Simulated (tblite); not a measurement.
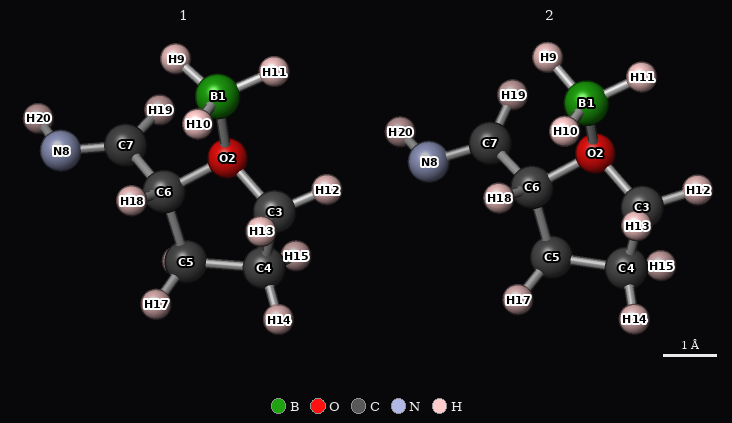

Two geometries of C$_{5}$H$_{12}$BNO, drawn at one scale. One is the start of a relaxation, the other its converged end. A ball-and-stick model, seen at a tilt.

All numbers below come from GFN2-xTB geometry optimisation, gas phase (tblite 0.8.0). 

Question: Which geometry has the lower energy?

Answer: Structure 1 is the relaxed one. Over 87 geometry steps the energy falls by 0.462 eV. The atom that moves furthest after the best rigid fit is an H atom (0.42 Å). Largest moves by element: H 0.42 Å, N 0.33 Å, B 0.14 Å, C 0.13 Å, O 0.10 Å. Near-neighbour distances that change, for instance: B–O 1.496 → 1.634 Å, C–C 1.504 → 1.536 Å, C–N 1.283 → 1.252 Å, C–H 1.119 → 1.090 Å. Bond angles that change, for instance: N–C–H 119.5° → 126.3°, O–B–H 110.5° → 103.8°, H–B–H 107.6° → 114.1°. The run took 0.79 s on 1 thread of Intel(R) Xeon(R) 6975P-C, on a shared host.
